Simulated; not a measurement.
**AlNi: geometry relaxation (part 1 of 2)**

- system: AlNi (Pm-3m, 2 atoms in the cell)
- method: DFT, PBE, PAW with the program's default frozen-core files, scalar-relativistic, no spin polarisation

The structure was built on a prototype by a generator; it need not be a known phase. It belongs to a series of runs on one base structure; here: cell relaxed at zero pressure.

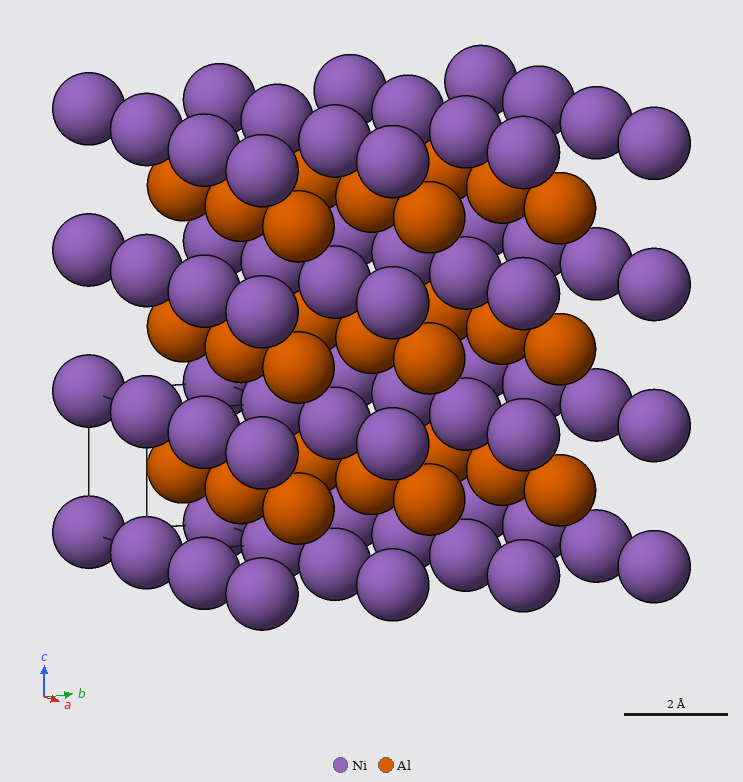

**Figure 1.** The starting structure (spheres-only view of the cell of the calculation, repeated 3 × 3 × 3, seen slightly off an axis).

Input
```yaml
crystal:
  lattice:
    - [2.7995064354, 0.0, 0.0]
    - [0.0, 2.7995064354, 0.0]
    - [0.0, 0.0, 2.7995064354]
  atoms:
    - { symbol: Ni, position: [0.0, 0.0, 0.0] }
    - { symbol: Al, position: [0.5, 0.5, 0.5] }
kpoints:
  mp_grid: { grid: [14, 14, 14] }
scf:
  occupations: { method: fermi_dirac, width: 0.08 }
hamiltonian:
  xc: pbe
  pseudopotentials: { kind: paw }
output:
  forces: true
  stress: true
relax:
  f_tol: 0.005
  max_steps: 40
  cell: {}
```

Run on 1 thread of Intel Xeon (Granite Rapids), 64 GiB of memory available, shared host.

Launched with:
```bash
dft run input.yaml --threads 1 --pin off --max-ram 2048MiB --backend cpu --events-out ev --progress --plain --runs-dir out
```

What the program printed
```
Engine: dft, x86_64-unknown-linux-gnu
Pseudopotentials: kind: paw
Pseudopotential: Ni, paw, valence charge 18, recommended cutoff 420 eV (normal), Ni.paw
Pseudopotential: Al, paw, valence charge 3, recommended cutoff 420 eV (normal), Al.paw
Functional definition: PBE
  parameter kappa = 0.804
  parameter beta = 0.06672455060314922
  exchange = pbe_x(kappa = kappa, mu = beta*pi^2/3)
  correlation = pbe_c(beta = beta)
Crystal: 2 atoms, lattice volume = 21.940 Å³
Basis set: ecut = 420 eV, 437 PW (Γ), exchange–correlation on 40×40×40 points (8 copies of the dense FFT grid, shifted against one another)
Bands: 15, of which v1, the nominal top of the filled ones, is band 11 counted from 1 (10 counted from 0)
Symmetry: 48 space group operations
Space group: Pm-3m (ITA 221), of the structure as read, at distance tolerance 2.8e-5 Å
k-points: 120 of 2744
Non-local potential: Ni, projectors of the file, l = 0: 3, l = 1: 2, l = 2: 3, l = 3: 1
Non-local potential: Al, projectors of the file, l = 0: 2, l = 1: 2, l = 2: 1
PAW form: soft (Blöchl's): semilocal exchange-correlation on the pseudo side does not see the compensation charge
PAW one-centre angular grid: Ni, 590 points (default); XC on 64 Gauss nodes
PAW one-centre angular grid: Al, 110 points (default); XC on 64 Gauss nodes
Initial density: superposition of atomic densities (neutral atoms: chi_scale 0, normalization atom), corrected by the library's trained network
Initial wavefunctions: pseudopotential atomic-orbital guess
Functional: x = pbe(κ = 0.804, μ = 0.2195149727645171), c = pbe(β = 0.06672455060314922)
SCF iter   1: F=—  HF=-6378.412097 eV  |F-HF|=—  |Δ(HF+E_count)|=         —  Δρ=5.78e-3  dr2=4.15e-3  ethr=1.77e-3  ⟨swp⟩=4.9  Hψ=8258  notcnv=0
preconditioner: auto → none  [metal: Δε(μ)=0.015 eV  Ē_g=10.355 eV  σ=0.080 eV  W_gap=0.05  n_scr=6 (ndim 8)  ℏωp=28.6 eV  f_vac=0.000  D(μ)=0.87/eV (n_scr^D=6)  sad-step TF]
SCF iter   2: F=—  HF=-6378.411804 eV  |F-HF|=—  |Δ(HF+E_count)|=   2.92e-4  Δρ=3.10e-3  dr2=1.42e-3  ethr=1.98e-5  ⟨swp⟩=1.2  Hψ=2798  notcnv=0
SCF iter   3: F=—  HF=-6378.411628 eV  |F-HF|=—  |Δ(HF+E_count)|=   1.77e-4  Δρ=4.23e-4  dr2=2.68e-5  ethr=6.74e-6  ⟨swp⟩=1.0  Hψ=1791  notcnv=0  defer=4
SCF iter   4: F=—  HF=-6378.411730 eV  |F-HF|=—  |Δ(HF+E_count)|=   1.02e-4  Δρ=1.25e-4  dr2=1.28e-6  ethr=1.28e-7  ⟨swp⟩=2.2  Hψ=2739  notcnv=0  defer=4
iter 5 did not close the SCF: its close was put off for the readings that it lacked (scf_convergence_deferred on its scf_iter line)
SCF iter   5: F=-6378.411730 eV  HF=-6378.411730 eV  |F-HF|=4.10e-9  |Δ(HF+E_count)|=   1.54e-8  Δρ=1.15e-5  dr2=2.77e-9  ethr=6.09e-9  ⟨swp⟩=2.4  Hψ=2594  notcnv=0  defer=4
SCF iter   6: F=-6378.411730 eV  HF=-6378.411730 eV  |F-HF|=3.46e-11  |Δ(HF+E_count)|=   5.01e-9  Δρ=2.02e-6  dr2=1.23e-10  ethr=1.32e-11  ⟨swp⟩=2.0  Hψ=5692  notcnv=0
SCF 1 converged in 6 iterations: F = -6378.411730 eV  dr2 = 1.23e-10
  greatest PAW one-centre occupation: 1.001 electrons in one spin orbital (limit 2), on the Ni atom at site 0 (counted from 0), in its partial waves of l = 1
relax step   1: F+E_penalty+E_count = -6378.41172963 eV  Δ(F+E_penalty+E_count) = +0.000e0 eV  max|allowed force component| = 1.068e-31 eV/Å  Δτ_max = 0.0000 Å  P = +19.528 GPa  Ω = 21.940 Å³  (6 SCF iters, dr2 threshold 1.00e-7 eV, accepted)
Crystal: 2 atoms, lattice volume = 23.083 Å³
Basis set: ecut = 420 eV, 461 PW (Γ), exchange–correlation on 40×40×40 points (8 copies of the dense FFT grid, shifted against one another)
Initial density: handed on by an earlier stage of this run
Initial wavefunctions: those handed on with the density
iter 1 solved again at ethr=3.04e-5 eV; its pass at ethr=3.10e-3 eV (dr2=6.38e-3 eV) is discarded
SCF iter   1: F=—  HF=-6378.511099 eV  |F-HF|=—  |Δ(HF+E_count)|=         —  Δρ=6.70e-3  dr2=6.68e-3  ethr=3.04e-5  ⟨swp⟩=1.3  Hψ=11087  notcnv=0
preconditioner: auto → none  [metal: Δε(μ)=0.017 eV  Ē_g=9.965 eV  σ=0.080 eV  W_gap=0.05  n_scr=6 (ndim 8)  ℏωp=27.9 eV  f_vac=0.000  D(μ)=0.89/eV (n_scr^D=6)]
SCF iter   2: F=—  HF=-6378.509636 eV  |F-HF|=—  |Δ(HF+E_count)|=   1.46e-3  Δρ=1.12e-3  dr2=2.24e-4  ethr=3.04e-5  ⟨swp⟩=1.5  Hψ=2213  notcnv=0
SCF iter   3: F=—  HF=-6378.509418 eV  |F-HF|=—  |Δ(HF+E_count)|=   2.18e-4  Δρ=3.67e-4  dr2=2.16e-5  ethr=1.07e-6  ⟨swp⟩=2.3  Hψ=2815  notcnv=0
SCF iter   4: F=—  HF=-6378.509500 eV  |F-HF|=—  |Δ(HF+E_count)|=   8.14e-5  Δρ=7.68e-5  dr2=7.79e-7  ethr=1.03e-7  ⟨swp⟩=2.4  Hψ=2739  notcnv=0
iter 5 did not close the SCF: its close was put off for the readings that it lacked (scf_convergence_deferred on its scf_iter line)
SCF iter   5: F=-6378.509500 eV  HF=-6378.509500 eV  |F-HF|=1.78e-10  |Δ(HF+E_count)|=   9.43e-8  Δρ=1.64e-6  dr2=3.62e-10  ethr=3.71e-9  ⟨swp⟩=1.2  Hψ=2000  notcnv=0
SCF iter   6: F=-6378.509500 eV  HF=-6378.509500 eV  |F-HF|=1.82e-11  |Δ(HF+E_count)|=  6.00e-10  Δρ=3.03e-7  dr2=1.05e-11  ethr=1.72e-12  ⟨swp⟩=1.6  Hψ=5503  notcnv=0
SCF 2 converged in 6 iterations: F = -6378.509500 eV  dr2 = 1.05e-11
relax step   2: F+E_penalty+E_count = -6378.50949961 eV  Δ(F+E_penalty+E_count) = -9.777e-2 eV  max|allowed force component| = 1.150e-31 eV/Å  Δτ_max = 0.0000 Å  P = +8.491 GPa  Ω = 23.083 Å³  energy of the carried Pulay correction = -5.044e-4 eV  (6 SCF iters, dr2 threshold 2.00e-7 eV, accepted)
Crystal: 2 atoms, lattice volume = 24.046 Å³
iter 1 solved again at ethr=1.83e-5 eV; its pass at ethr=3.10e-3 eV (dr2=3.85e-3 eV) is discarded
SCF iter   1: F=—  HF=-6378.538048 eV  |F-HF|=—  |Δ(HF+E_count)|=         —  Δρ=5.02e-3  dr2=3.84e-3  ethr=1.83e-5  ⟨swp⟩=1.7  Hψ=12345  notcnv=0
preconditioner: auto → none  [metal: Δε(μ)=0.046 eV  Ē_g=9.626 eV  σ=0.080 eV  W_gap=0.14  n_scr=6 (ndim 8)  ℏωp=27.3 eV  f_vac=0.000  D(μ)=0.91/eV (n_scr^D=6)]
SCF iter   2: F=—  HF=-6378.537211 eV  |F-HF|=—  |Δ(HF+E_count)|=   8.38e-4  Δρ=9.02e-4  dr2=1.48e-4  ethr=1.83e-5  ⟨swp⟩=1.2  Hψ=1907  notcnv=0
SCF iter   3: F=—  HF=-6378.537148 eV  |F-HF|=—  |Δ(HF+E_count)|=   6.26e-5  Δρ=2.16e-4  dr2=7.78e-6  ethr=7.06e-7  ⟨swp⟩=2.4  Hψ=2628  notcnv=0
SCF iter   4: F=—  HF=-6378.537141 eV  |F-HF|=—  |Δ(HF+E_count)|=   7.05e-6  Δρ=5.43e-5  dr2=4.18e-7  ethr=3.70e-8  ⟨swp⟩=2.4  Hψ=2883  notcnv=0
iter 5 did not close the SCF: its close was put off for the readings that it lacked (scf_convergence_deferred on its scf_iter line)
SCF iter   5: F=-6378.537141 eV  HF=-6378.537141 eV  |F-HF|=2.81e-10  |Δ(HF+E_count)|=   7.12e-8  Δρ=1.22e-6  dr2=1.60e-10  ethr=1.99e-9  ⟨swp⟩=2.0  Hψ=2525  notcnv=0
SCF iter   6: F=-6378.537141 eV  HF=-6378.537141 eV  |F-HF|=1.73e-11  |Δ(HF+E_count)|=  1.18e-10  Δρ=2.35e-7  dr2=6.02e-12  ethr=1.00e-12  ⟨swp⟩=1.5  Hψ=5416  notcnv=0
SCF 3 converged in 6 iterations: F = -6378.537141 eV  dr2 = 6.02e-12
relax step   3: F+E_penalty+E_count = -6378.53714099 eV  Δ(F+E_penalty+E_count) = -2.764e-2 eV  max|allowed force component| = 6.163e-32 eV/Å  Δτ_max = 0.0000 Å  P = +1.095 GPa  Ω = 24.046 Å³  energy of the carried Pulay correction = -9.100e-4 eV  (6 SCF iters, dr2 threshold 2.00e-7 eV, accepted)
Crystal: 2 atoms, lattice volume = 24.196 Å³
iter 1 solved again at ethr=6.99e-7 eV; its pass at ethr=3.10e-3 eV (dr2=1.47e-4 eV) is discarded
SCF iter   1: F=—  HF=-6378.537587 eV  |F-HF|=—  |Δ(HF+E_count)|=         —  Δρ=7.09e-4  dr2=7.61e-5  ethr=6.99e-7  ⟨swp⟩=2.0  Hψ=10531  notcnv=0
preconditioner: auto → none  [metal: Δε(μ)=0.045 eV  Ē_g=9.564 eV  σ=0.080 eV  W_gap=0.14  n_scr=6 (ndim 8)  ℏωp=27.2 eV  f_vac=0.000  D(μ)=0.92/eV (n_scr^D=6)]
SCF iter   2: F=—  HF=-6378.537627 eV  |F-HF|=—  |Δ(HF+E_count)|=   3.99e-5  Δρ=1.53e-4  dr2=4.04e-6  ethr=3.63e-7  ⟨swp⟩=1.1  Hψ=1819  notcnv=0
iter 3 did not close the SCF: its close was put off for the readings that it lacked (scf_convergence_deferred on its scf_iter line)
SCF iter   3: F=-6378.537624 eV  HF=-6378.537624 eV  |F-HF|=1.26e-7  |Δ(HF+E_count)|=   2.46e-6  Δρ=2.01e-5  dr2=5.71e-8  ethr=1.92e-8  ⟨swp⟩=2.4  Hψ=2536  notcnv=0
iter 4 did not close the SCF: its close was put off for the readings that it lacked (scf_convergence_deferred on its scf_iter line)
SCF iter   4: F=-6378.537624 eV  HF=-6378.537624 eV  |F-HF|=2.26e-9  |Δ(HF+E_count)|=   1.02e-7  Δρ=3.19e-6  dr2=1.45e-9  ethr=2.72e-10  ⟨swp⟩=2.1  Hψ=2621  notcnv=0
iter 5 did not close the SCF: its close was put off for the readings that it lacked (scf_convergence_deferred on its scf_iter line)
SCF iter   5: F=-6378.537624 eV  HF=-6378.537624 eV  |F-HF|=9.37e-10  |Δ(HF+E_count)|=  8.25e-10  Δρ=2.81e-6  dr2=1.00e-9  ethr=6.90e-12  ⟨swp⟩=2.0  Hψ=3069  notcnv=0
SCF iter   6: F=-6378.537624 eV  HF=-6378.537624 eV  |F-HF|=1.82e-12  |Δ(HF+E_count)|=  1.47e-10  Δρ=1.53e-7  dr2=3.14e-12  ethr=4.78e-12  ⟨swp⟩=2.0  Hψ=5060  notcnv=0
SCF 4 converged in 6 iterations: F = -6378.537624 eV  dr2 = 3.14e-12
relax step   4: F+E_penalty+E_count = -6378.53762402 eV  Δ(F+E_penalty+E_count) = -4.830e-4 eV  max|allowed force component| = 3.698e-32 eV/Å  Δτ_max = 0.0000 Å  P = +0.077 GPa  Ω = 24.196 Å³  energy of the carried Pulay correction = -9.715e-4 eV  (6 SCF iters, dr2 threshold 2.00e-7 eV, accepted)
Crystal: 2 atoms, lattice volume = 24.207 Å³
iter 1 solved again at ethr=3.45e-9 eV; its pass at ethr=3.10e-3 eV (dr2=7.25e-7 eV) is discarded
SCF iter   1: F=—  HF=-6378.537565 eV  |F-HF|=—  |Δ(HF+E_count)|=         —  Δρ=4.85e-5  dr2=3.51e-7  ethr=3.45e-9  ⟨swp⟩=2.0  Hψ=10405  notcnv=0
preconditioner: auto → none  [metal: Δε(μ)=0.044 eV  Ē_g=9.559 eV  σ=0.080 eV  W_gap=0.14  n_scr=6 (ndim 8)  ℏωp=27.2 eV  f_vac=0.000  D(μ)=0.92/eV (n_scr^D=6)]
SCF iter   2: F=—  HF=-6378.537622 eV  |F-HF|=—  |Δ(HF+E_count)|=   5.70e-5  Δρ=1.31e-5  dr2=3.07e-8  ethr=1.67e-9  ⟨swp⟩=2.1  Hψ=2412  notcnv=0
iter 3 did not close the SCF: its close was put off for the readings that it lacked (scf_convergence_deferred on its scf_iter line)
SCF iter   3: F=-6378.537622 eV  HF=-6378.537622 eV  |F-HF|=5.07e-10  |Δ(HF+E_count)|=   1.69e-8  Δρ=1.50e-6  dr2=4.06e-10  ethr=1.46e-10  ⟨swp⟩=1.6  Hψ=2009  notcnv=0
iter 4 did not close the SCF: its close was put off for the readings that it lacked (scf_convergence_deferred on its scf_iter line)
SCF iter   4: F=-6378.537622 eV  HF=-6378.537622 eV  |F-HF|=7.82e-11  |Δ(HF+E_count)|=  4.13e-10  Δρ=6.67e-7  dr2=9.14e-11  ethr=1.93e-12  ⟨swp⟩=2.1  Hψ=2902  notcnv=0
iter 5 did not close the SCF: its close was put off for the readings that it lacked (scf_convergence_deferred on its scf_iter line)
SCF iter   5: F=-6378.537622 eV  HF=-6378.537622 eV  |F-HF|=1.36e-11  |Δ(HF+E_count)|=  1.91e-11  Δρ=2.60e-7  dr2=1.12e-11  ethr=1.00e-12  ⟨swp⟩=1.0  Hψ=1808  notcnv=0
SCF iter   6: F=-6378.537622 eV  HF=-6378.537622 eV  |F-HF|=2.73e-12  |Δ(HF+E_count)|=    0.00e0  Δρ=1.15e-7  dr2=2.38e-12  ethr=1.00e-12  ⟨swp⟩=1.6  Hψ=4600  notcnv=0
SCF 5 converged in 6 iterations: F = -6378.537622 eV  dr2 = 2.38e-12
relax step   5: F+E_penalty+E_count = -6378.53762212 eV  Δ(F+E_penalty+E_count) = +1.900e-6 eV  max|allowed force component| = 7.396e-32 eV/Å  Δτ_max = 0.0000 Å  P = +0.001 GPa  Ω = 24.207 Å³  energy of the carried Pulay correction = -9.761e-4 eV  (6 SCF iters, dr2 threshold 1.48e-8 eV, accepted)
Initial wavefunctions: pseudopotential atomic-orbital guess (no wavefunctions were taken with the density)
iter 1 solved again at ethr=4.78e-8 eV; its pass at ethr=3.10e-3 eV (dr2=1.00e-5 eV) is discarded
SCF iter   1: F=—  HF=-6378.538211 eV  |F-HF|=—  |Δ(HF+E_count)|=         —  Δρ=1.36e-3  dr2=1.03e-5  ethr=4.78e-8  ⟨swp⟩=3.1  Hψ=13637  notcnv=0
preconditioner: auto → none  [metal: Δε(μ)=0.044 eV  Ē_g=9.558 eV  σ=0.080 eV  W_gap=0.14  n_scr=6 (ndim 8)  ℏωp=27.2 eV  f_vac=0.000  D(μ)=0.92/eV (n_scr^D=6)]
SCF iter   2: F=—  HF=-6378.538891 eV  |F-HF|=—  |Δ(HF+E_count)|=   6.80e-4  Δρ=6.82e-4  dr2=2.89e-6  ethr=4.78e-8  ⟨swp⟩=1.0  Hψ=1800  notcnv=0
SCF iter   3: F=—  HF=-6378.539085 eV  |F-HF|=—  |Δ(HF+E_count)|=   1.95e-4  Δρ=3.57e-5  dr2=1.58e-7  ethr=1.37e-8  ⟨swp⟩=1.0  Hψ=1800  notcnv=0
SCF iter   4: F=—  HF=-6378.539088 eV  |F-HF|=—  |Δ(HF+E_count)|=   3.29e-6  Δρ=4.82e-6  dr2=1.75e-9  ethr=7.54e-10  ⟨swp⟩=2.3  Hψ=2542  notcnv=0
iter 5 did not close the SCF: its close was put off for the readings that it lacked (scf_convergence_deferred on its scf_iter line)
SCF iter   5: F=-6378.539088 eV  HF=-6378.539088 eV  |F-HF|=4.55e-11  |Δ(HF+E_count)|=   5.99e-9  Δρ=4.60e-7  dr2=1.56e-11  ethr=8.34e-12  ⟨swp⟩=2.0  Hψ=2715  notcnv=0
SCF iter   6: F=-6378.539088 eV  HF=-6378.539088 eV  |F-HF|=1.82e-12  |Δ(HF+E_count)|=  5.73e-11  Δρ=4.40e-8  dr2=9.37e-14  ethr=1.00e-12  ⟨swp⟩=4.0  Hψ=7128  notcnv=0
SCF 6 converged in 6 iterations: F = -6378.539088 eV  dr2 = 9.37e-14
```

Time and hardware: the run behind this (2 atoms in its input) needed 9 s on one thread of Intel Xeon 6975P-C (Granite Rapids). The machine was shared, and the program was a development build.
